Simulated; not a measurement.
# GeH/GeH (chair bilayer): the gap up the ladder of methods

Wanted: a ladder of band gaps for GeH/GeH (chair bilayer), cheapest first.

Main program and level: unnamed code; density functionals, hybrids and G0W0, plane waves, PAW.

### 1. The starting structure

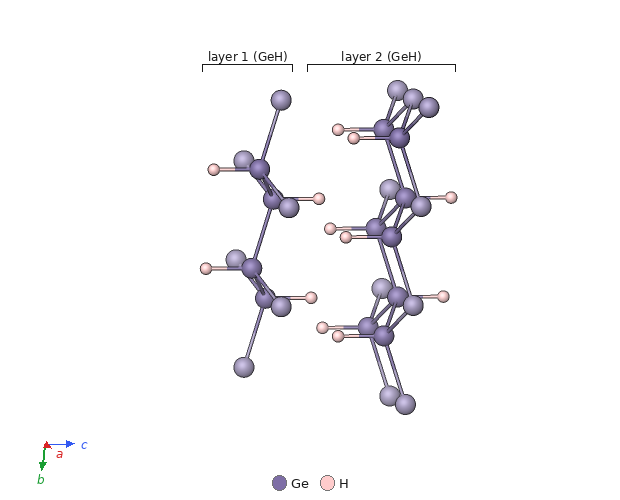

The starting structure, seen from the side, with the c axis across the page (germanium purple, hydrogen pink). 1×2×1 cells are drawn. Some periodic images of atoms are drawn too.

The cell holds 8 atoms: 4 Ge and 4 H. Cell: a = 4.003 Å, b = 4.003 Å, c = 39.800 Å, α = 90.0°, β = 90.0°, γ = 120.0°. Regions: layer 1 (GeH), 4 atoms (2 Ge and 2 H); layer 2 (GeH), 4 atoms (2 Ge and 2 H). Vacuum lies along c.

The structure was relaxed with PBEsol-D3(BJ). The runs that relaxed it are not among those shown. The Coulomb interaction is cut off across the vacuum.

### 2. PBEsol on the 6×6×1 mesh

Levels along a band path, at the cheap level, show where the edges lie and whether the meshes to come will hold them.

This step: DFT, PBEsol, plane waves, PAW; PAW set soft_1.

File input.yaml:

```yaml
crystal:
  lattice:
    - [4.0028251011, 0.0, 0.0]
    - [-2.0014125505, 3.4665482244, 0.0]
    - [0.0, 0.0, 39.8]
  atoms:
    - { symbol: Ge, position: [0.3333333333, 0.6666666667, 0.4530991326] }
    - { symbol: Ge, position: [0.6666666667, 0.3333333333, 0.434800514] }
    - { symbol: H, position: [0.3333333333, 0.6666666667, 0.4918624217] }
    - { symbol: H, position: [0.6666666667, 0.3333333333, 0.3959434081] }
    - { symbol: Ge, position: [0.3333333333, 0.6666666667, 0.5651946197] }
    - { symbol: Ge, position: [0.0, 0.0, 0.5468925416] }
    - { symbol: H, position: [0.3333333333, 0.6666666667, 0.6040565919] }
    - { symbol: H, position: [0.0, 0.0, 0.5080985572] }
  periodic: [true, true, false]
kpoints:
  mp_grid: { grid: [6, 6, 1] }
  band_path:
    path:
      - [0, 0, 0]
      - [0.5, 0, 0]
      - [0.3333333333333, 0.3333333333333, 0]
      - [0, 0, 0]
    npoints: 10
hamiltonian:
  xc: pbesol
  pseudopotentials: { kind: paw, paw: { folder: soft_1 }, xc_functional: pbe }
scf:
  occupations: { method: fermi_dirac, width: 0.02 }
  n_extra_bands: 6
output:
  eigenvalues: true
  write_density: true
  write_potential: true
  elf: true
  volumetric_format: npy
```

Run with:

```console
dft run input.yaml --threads 4 --pin off --max-ram 17510MiB --backend cpu --events-out ev --progress --plain --runs-dir out
```

Numbers of over 12 decimals in the logs are rounded to 6 here.

What it wrote:

```text
scf.n_extra_bands = 6 over 30 filled bands (N_el = 60.0): the run solves 36 bands
Engine: dft, aarch64-unknown-linux-gnu
Pseudopotentials: kind: paw
Pseudopotential: Ge, paw, valence charge 14, recommended cutoff 420 eV (normal), soft_1/Ge.paw
Pseudopotential: H, paw, valence charge 1, recommended cutoff 420 eV (normal), soft_1/H.paw
Functional definition: PBEsol
  exchange = pbesol_x
  correlation = pbesol_c
Crystal: 8 atoms, lattice volume = 552.264 Å³
Basis set: ecut = 420 eV, 10897 PW (Γ)
Bands: 36, of which v1, the nominal top of the filled ones, is band 30 counted from 1 (29 counted from 0)
Symmetry: 6 space group operations
Space group: P3m1 (ITA 156), of the structure as read, at distance tolerance 8.2e-5 Å
k-points: 7 of 36 (time reversal used)
Non-local potential: Ge, projectors of the file, l = 0: 2, l = 1: 2, l = 2: 3, l = 3: 1
Non-local potential: H, projectors of the file, l = 0: 2, l = 1: 1
PAW form: soft (Blöchl's): semilocal exchange-correlation on the pseudo side does not see the compensation charge
PAW frozen core: Ge, regenerated for the run's functional, and the local potential with it (the file was generated under x = pbe(κ = 0.804, μ = 0.219515), c = pbe(β = 0.066725))
PAW one-centre angular grid: Ge, 590 points (default); XC on 64 Gauss nodes
PAW one-centre angular grid: H, 110 points (default); XC on 64 Gauss nodes
Initial density: superposition of atomic densities (neutral atoms: chi_scale 0, normalization atom)
Initial wavefunctions: pseudopotential atomic-orbital guess
Functional: x = pbesol(κ = 0.804, μ = 0.123457), c = pbesol(β = 0.046)
SCF iter   1: F=—  HF=-17076.490907 eV  |F-HF|=—  |Δ(HF+E_count)|=         —  Δρ=2.64e-2  dr2=3.20e0  ethr=3.10e-3  ⟨swp⟩=10.7  Hψ=1330  notcnv=0
preconditioner: auto → Resta (q_TF=auto, 1.885 Å⁻¹)  ε∞=1.3  [insulator: Δε(μ)=1.165 eV  Ē_g=21.539 eV  σ=0.020 eV  W_gap=1.00  n_scr=64 (ndim 8)  ℏωp=12.2 eV  f_vac=0.737  D(μ)=0.00/eV (n_scr^D=0)  ε∞_Penn≈1.3  vacuum switching on, ρ_ref=3.4e-2 e/Å³]
SCF iter   2: F=—  HF=-17075.715987 eV  |F-HF|=—  |Δ(HF+E_count)|=   7.75e-1  Δρ=1.11e-2  dr2=5.91e-1  ethr=3.10e-3  ⟨swp⟩=3.3  Hψ=411  notcnv=0  defer=10
SCF iter   3: F=—  HF=-17075.652562 eV  |F-HF|=—  |Δ(HF+E_count)|=   6.34e-2  Δρ=3.44e-3  dr2=4.19e-1  ethr=9.84e-4  ⟨swp⟩=4.0  Hψ=429  notcnv=0  defer=10
SCF iter   4: F=—  HF=-17075.572566 eV  |F-HF|=—  |Δ(HF+E_count)|=   8.00e-2  Δρ=1.10e-3  dr2=5.62e-3  ethr=6.99e-4  ⟨swp⟩=4.3  Hψ=402  notcnv=0  defer=10
SCF iter   5: F=—  HF=-17075.572362 eV  |F-HF|=—  |Δ(HF+E_count)|=   2.04e-4  Δρ=3.50e-4  dr2=5.91e-4  ethr=9.36e-6  ⟨swp⟩=3.3  Hψ=435  notcnv=0  defer=10
SCF iter   6: F=—  HF=-17075.572616 eV  |F-HF|=—  |Δ(HF+E_count)|=   2.53e-4  Δρ=1.67e-4  dr2=1.09e-3  ethr=9.85e-7  ⟨swp⟩=3.3  Hψ=503  notcnv=0  defer=10
SCF iter   7: F=—  HF=-17075.572450 eV  |F-HF|=—  |Δ(HF+E_count)|=   1.65e-4  Δρ=4.43e-5  dr2=8.50e-6  ethr=9.85e-7  ⟨swp⟩=2.6  Hψ=328  notcnv=0  defer=10
SCF iter   8: F=—  HF=-17075.572467 eV  |F-HF|=—  |Δ(HF+E_count)|=   1.69e-5  Δρ=1.19e-5  dr2=8.15e-7  ethr=1.42e-8  ⟨swp⟩=3.7  Hψ=564  notcnv=0  defer=10
SCF iter   9: F=-17075.572467 eV  HF=-17075.572467 eV  |F-HF|=5.17e-8  |Δ(HF+E_count)|=   2.33e-7  Δρ=3.94e-6  dr2=6.70e-8  ethr=1.67e-10  ⟨swp⟩=15.4  Hψ=1224  notcnv=0
SCF 1 converged in 9 iterations: F = -17075.572467 eV  dr2 = 6.70e-8
[...]
NSCF: frozen V_eff on 31 k-points
WARN: The output density's exchange-correlation potential varies sharply where the density is thin. Do not read a vacuum level from v_tot or v_xc, or from such a field of the output density. On a cell that repeats whose density bears no net charge and no dipole along the vacuum's axis use v_es (v_loc + v_h of the components); under efield.dipole_correction with no amplitude use v_es + v_field, which holds any externa [...]
SCF converged after 9 iterations
Free energy (F): -17075.572467 eV
Harris-Foulkes:  -17075.572467 eV  (|F-HF|=5.17e-8)
Internal energy: -17075.572467 eV  (E = F + TS)
E sigma→0 (E₀):  -17075.572467 eV
Fermi energy:    -4.281980 eV
--- Per-component energies (eV) ---
  E_band       = -1346.373528
  E_kinetic    = 423.041933
  E_local      = -180285.048740  (includes V_loc(G=0)·N_el)
  E_nonlocal   = 884.015972
  E_hartree    = 89556.326587
  E_xc         = -317.328605
  E_vxc        = -303.588343  (∫ρ·V_xc dr)
  E_paw        = -7896.195708  (= ΣΔE_a)
  E_vpaw       = -1177.448541  (= ΣTr[D̂ρ^β])
  E_aug_tail   = -0.003552  (compensation charges beyond the density's cutoff)
  E_ewald      = 80555.947895
  E_core_change = 3.671751  (= ΣΔE_core)
  E_smearing   = -0.000000  (= −TS)
  E_closure    = 0.000000  (closes the sum)
  Σ components = -17075.572467   (vs F -17075.572467, Δ=0.00e0)
--- Band table (eV; the first three rows and the last of 7) ---
  k-point 0: bands = [... 26 lower, -4.9259, -4.9259, -4.8311, -4.8311, -3.7469, -3.4376, -1.1183 (-1.1183°), -0.7862, ... 2 higher]
  k-point 1: bands = [... 26 lower, -6.9296, -6.3414, -5.4858, -5.3625, -2.4288, -2.3149, -1.1510 (-1.1510°), -0.5977 (-0.5978°), ... 2 higher]
  k-point 2: bands = [... 26 lower, -7.5319, -7.1765, -6.2418, -6.1040, -2.9395, -2.6320, -1.2350, -0.3353 (-0.3353°), ... 2 higher]
  k-point 6: bands = [... 26 lower, -8.3435, -7.8988, -7.7495, -7.5160, -1.2685, -1.0952, -0.8999, 0.2969, ... 2 higher]
  ° read free of the cell's end (the report's vacuum.weakly_bound_levels)
```

Wall time 12 s (4 threads of Arm Neoverse V1, shared host); peak memory 0.98 GiB; 45 s of CPU time.

In the SCF lines HF is the Harris–Foulkes energy and dr2 the Hartree energy of the density residual, in eV; the loop may stop once dr2 is under the threshold and the program's other checks hold. Hψ counts applications of the Hamiltonian.

Numbers from this step:

```
filled bands                    : 30
gap                             : 1.084 eV
valence top at                  : Γ
conduction bottom at            : Γ
least direct gap                : 1.084 eV
cell height                     : 39.8 Å
thickness between outer atoms   : 8.283 Å
ionisation potential (top face) : 4.800 eV
electron affinity (top face)    : 3.716 eV
```

The gap is direct, at Γ.

### 3. PBEsol+SOC on the 6×6×1 mesh

The many-body steps leave out spin-orbit coupling, so its effect is taken from a two-component run, with twice the bands.

This step: DFT, PBEsol with spin-orbit coupling, plane waves, PAW; PAW set soft_1.

input.yaml, the sections that differ from step 2:

```yaml
kpoints:
  mp_grid: { grid: [6, 6, 1] }
  band_path:
    path: [[0.0, 0.0, 0.0], [0.5, 0.0, 0.0], [0.3333333333, 0.3333333333, 0.0]]
    npoints: 1
hamiltonian:
  xc: pbesol
  pseudopotentials: { kind: paw_fr, paw: { folder: soft_1 }, xc_functional: pbe }
scf:
  occupations: { method: fermi_dirac, width: 0.02 }
  n_extra_bands: 12
magnetization:
  noncollinear: true
  spin_orbit: true
# crystal, output: as in step 2
```

What it wrote:

```text
[...]
non-collinear run that drives no moment, with spin-orbit: no starting moment large enough to seed its density (crystal.atoms[].spin), no starting occupations that ask for one, no magnetisation constraint and no magnetic field, so the semilocal B_xc is pinned to zero
Crystal: 8 atoms, lattice volume = 552.264 Å³
Basis set: ecut = 420 eV, 10897 PW (Γ)
Bands: 72, of which v1, the nominal top of the filled ones, is band 60 counted from 1 (59 counted from 0)
Symmetry: 6 space group operations + 6 with time reversal
[...]
k-points: 7 of 36 (time reversal used)
Projection manifold: j_resolved (fully-relativistic pseudo-atomic orbitals)
[...]
SCF iter   1: F=—  HF=-17076.870030 eV  |F-HF|=—  |Δ(HF+E_count)|=         —  Δρ=2.64e-2  dr2=3.20e0  dr2_m=0.00e0 (ungated)  ethr=3.10e-3  |M|=0.00e0 ∫|m|=0.00e0 μB  |m|>n=0.0e0 m-floor=0.0e0 τ_xc=0.0e0  β_m=0.30  ⟨swp⟩=10.3  Hψ=2767  notcnv=0
[...]
site 4: m = (+0.0000, +0.0000, +0.0000) μB, |m| = 0.0000 μB  (R = 0.64 Å)
  site 5: m = (+0.0000, +0.0000, +0.0000) μB, |m| = 0.0000 μB  (R = 0.64 Å)
  site 6: m = (+0.0000, +0.0000, +0.0000) μB, |m| = 0.0000 μB  (R = 0.64 Å)
  site 7: m = (+0.0000, +0.0000, +0.0000) μB, |m| = 0.0000 μB  (R = 0.64 Å)
Free energy (F): -17075.949092 eV
[...]
Internal energy: -17075.949092 eV  (E = F + TS)
E sigma→0 (E₀):  -17075.949092 eV
Fermi energy:    -4.239226 eV
[...]
--- Band table (eV; the first three rows and the last of 7) ---
  k-point 0: bands = [... 56 lower, -4.8292, -4.8292, -4.7335, -4.7335, -3.7452, -3.7452, -3.4372, -3.4372, ... 8 higher]
  k-point 1: bands = [... 56 lower, -5.4834, -5.4831, -5.3604, -5.3595, -2.4309, -2.4282, -2.3145, -2.3141, ... 8 higher]
  k-point 2: bands = [... 56 lower, -6.2406, -6.2395, -6.1025, -6.1014, -2.9398, -2.9371, -2.6319, -2.6300, ... 8 higher]
  k-point 6: bands = [... 56 lower, -7.7561, -7.7372, -7.5145, -7.5136, -1.2734, -1.2617, -1.0966, -1.0928, ... 8 higher]
  ° read free of the cell's end (the report's vacuum.weakly_bound_levels)
[key lines of the parts left out:]
SCF converged after 10 iterations
Magnetization: |M| = 0.0000 μB,  M = (+0.0000, +0.0000, +0.0000) μB
```

Elapsed: 46 s, on 4 threads; peak memory 2.9 GiB; 3 min of CPU time.

Numbers from this step:

- gap: 0.9883 eV
- valence top at: Γ
- conduction bottom at: Γ
- least direct gap: 0.9883 eV
- cell height: 39.8 Å
- thickness between outer atoms: 8.283 Å
- ionisation potential (top face): 4.703 eV
- electron affinity (top face): 3.715 eV

The gap stands −0.10 eV against PBEsol.

### 4. HSE06 on the 3×3×1 mesh

HSE06 mixes in a quarter of exact exchange at short range. Exchange couples all pairs of k points, which makes a full band path dear, so levels are read on the mesh and at chosen points.

This step: DFT, HSE06, plane waves, PAW; PAW set soft_1.

input.yaml, as its differences from that of step 3:

```diff
@@ -16,3 +16,3 @@
 kpoints:
-  mp_grid: { grid: [6, 6, 1] }
+  mp_grid: { grid: [3, 3, 1] }
   band_path:
@@ -21,10 +21,7 @@
 hamiltonian:
-  xc: pbesol
-  pseudopotentials: { kind: paw_fr, paw: { folder: soft_1 }, xc_functional: pbe }
+  xc: hse06
+  pseudopotentials: { kind: paw, paw: { folder: soft_1 } }
 scf:
-  occupations: { method: fermi_dirac, width: 0.02 }
-  n_extra_bands: 12
-magnetization:
-  noncollinear: true
-  spin_orbit: true
+  occupations: { method: fixed }
+  n_extra_bands: 6
 output:
```

What it wrote:

```text
[...]
davidson cushion auto → on  (no smearing: the cushion is to keep the highest requested band from converging to the state above it; pin scf.eigensolver.cushion to override)
Crystal: 8 atoms, lattice volume = 552.264 Å³
Basis set: ecut = 420 eV, 10897 PW (Γ)
Bands: 36, of which v1, the nominal top of the filled ones, is band 30 counted from 1 (29 counted from 0)
Symmetry: 6 space group operations
[...]
k-points: 3 of 9 (time reversal used)
[...]
Internal energy: -17245.553014 eV  (E = F + TS)
E sigma→0 (E₀):  -17245.553014 eV
Fermi energy:    -5.239347 eV
[...]
--- Band table (eV) ---
  k-point 0: bands = [... 26 lower, -5.3293, -5.3293, -5.2393, -5.2393, -3.2020, -2.9645, -0.8355, -0.4932, ... 2 higher]
  k-point 1: bands = [... 26 lower, -8.3003, -7.8927, -6.7297, -6.5921, -2.4706, -2.1786, -0.7529, 0.0795, ... 2 higher]
  k-point 2: bands = [... 26 lower, -8.9336, -8.6691, -8.4117, -8.2591, -0.7866, -0.5793, -0.3634, 0.8291, ... 2 higher]
  the weakly bound empty levels are not read free of the cell's end (exact_exchange)
[key lines of the parts left out:]
Free energy (F): -17245.553014 eV
```

It took 76 s on 4 threads; peak memory 1.3 GiB; 4.8 min of CPU time.

This step gave:

```
gap                             : 2.037 eV
valence top at                  : Γ
conduction bottom at            : Γ
least direct gap                : 2.037 eV
ionisation potential (top face) : 5.216 eV
electron affinity (top face)    : 3.178 eV
```

The gap stands +0.95 eV against PBEsol.

### 5. G0W0@PBEsol, 6×6×1 mesh, 511 empty bands, screening to 55 eV, PAW set soft_1 files

Now the one-shot GW correction: screening in the RPA, then the self-energy of the levels asked for. This step takes PAW set soft_1 files.

This step: G0W0 on PBEsol, plane waves, PAW; PAW set soft_1.

input.yaml, as its differences from that of step 4:

```diff
@@ -16,17 +16,14 @@
 kpoints:
-  mp_grid: { grid: [3, 3, 1] }
-  band_path:
-    path: [[0.0, 0.0, 0.0], [0.5, 0.0, 0.0], [0.3333333333, 0.3333333333, 0.0]]
-    npoints: 1
+  mp_grid: { grid: [6, 6, 1] }
 hamiltonian:
-  xc: hse06
-  pseudopotentials: { kind: paw, paw: { folder: soft_1 } }
+  xc: pbesol
+  pseudopotentials: { kind: paw, paw: { folder: soft_1 }, xc_functional: pbe }
 scf:
   occupations: { method: fixed }
-  n_extra_bands: 6
-output:
-  eigenvalues: true
-  write_density: true
-  write_potential: true
-  elf: true
-  volumetric_format: npy
+  convergence: { dr2_threshold: 1.0e-10 }
+gw:
+  n_empty_bands: 511
+  ecut_chi: 55.0
+  qp_bands: [v2, c2]
+  qp_kpoints: band_edges
+  screening: { model: contour_deformation }
```

What it wrote:

```text
[...]
Crystal: 8 atoms, lattice volume = 552.264 Å³
Basis set: ecut = 420 eV, 10897 PW (Γ)
Bands: 38, of which v1, the nominal top of the filled ones, is band 30 counted from 1 (29 counted from 0)
Symmetry: 6 space group operations
[...]
k-points: 7 of 36 (time reversal used)
[...]
1    32     -2.3149    -8.7086    -3.4423   -12.7151  0.7206    -1.7239    -1.7507  root
[...]
3    29     -6.5337   -15.1191     1.6785   -13.0763  0.7014    -6.9080    -6.8980  root
     3    30     -6.3930   -15.2246     1.6419   -13.2282  0.7035    -6.7564    -6.7476  root
     3    31     -3.0916    -8.1974    -3.3694   -12.0797  0.7267    -2.5591    -2.5787  root
     3    32     -2.8704    -7.8603    -3.4025   -11.7275  0.7247    -2.3891    -2.4057  root
[key lines of the parts left out:]
SCF converged after 12 iterations
Free energy (F): -17075.572467 eV
Fermi energy:    -4.831066 eV
```

It took 9.6 min on 4 threads; peak memory 7.1 GiB; 37 min of CPU time.

Numbers from this step:

* bands summed: 541
* plane waves in the screening matrix: 559
* G0W0 gap on the mesh: 2.059 eV
* k of the valence top: 0, 0, 0
* k of the conduction bottom: 0, 0, 0
* starting gap on the mesh: 1.084 eV
* least direct G0W0 gap on the computed points: 2.059 eV

The gap on the mesh goes from 1.08 eV to 2.06 eV, a correction of +0.97 eV. Between the two edge states, bare exchange in place of the xc potential would open the gap by 5.14 eV, and correlation takes back 4.16 eV.

### 6. The ladder

Times are wall times on 4 threads of Arm Neoverse V1, shared host, good to a factor of about two. G0W0 rows are gaps on the mesh, lowered by the amount that the mesh misses the start's edges, a rough step that assumes the same correction there, and left as they are where G0W0 moved an edge. Each GW time includes its own self-consistent start, and the row with a band path holds that path's cost.

```tsv
level	mesh	empty bands, cutoff	gap (eV)	least direct gap (eV)	time
PBEsol	6×6×1	-	1.08	1.08	12 s
PBEsol+SOC	6×6×1	-	0.99	0.99	46 s
HSE06	3×3×1	-	2.04	2.04	76 s
G0W0@PBEsol	6×6×1	511, 55 eV	2.06	-	9.6 min
```

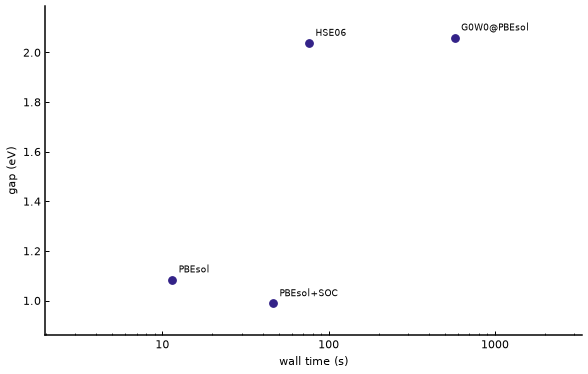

Gap against wall time for each level.

### 7. Results

```yaml
pbesol: 1.08 eV
pbesol_soc: 0.99 eV
hse06: 2.04 eV
g0w0_pbesol: 2.06 eV (541 bands)
how_g0w0_is_read: gap on the mesh, lowered by the amount that the mesh misses the start's edges, a rough step that assumes the same correction there
known_limits: not at the basis limit; coarse mesh for a sheet; no spin-orbit coupling
```

The lowest rung within 0.25 eV of G0W0@PBEsol is HSE06 (2.04 eV). Of the functionals, HSE06 lies nearest G0W0@PBEsol (−0.02 eV), at 0.13 times its time. Spin-orbit coupling changes the PBEsol gap by −0.10 eV; only rows marked SOC hold it. Bands and cutoff are finite, so the gap is not at the basis limit. The miss can reach some tenths of an eV and take either sign; the mesh is an error of its own. The mesh in the plane is coarse for a sheet; gap and any exciton binding can still move on denser ones.

[Paths, hosts, dates, memory and timing lines, banners, echoed tables and standing remarks are left out of the program output.]

[Logs are printed without paths, hosts, clocks, repeated set-up lines and the standing remarks that a program may print on its own settings, such as how far it seeks lower states.]

[Runs of the session that timed out or met a known fault of the program may be left out.]

[Cells called generated may have been cut or substituted from an entry of the Crystallography Open Database or the Materials Project.]

[Hosts, paths, dates, database ids (printed as entryN), source tags and the programs' standing remarks are cut or masked in the printed files.]
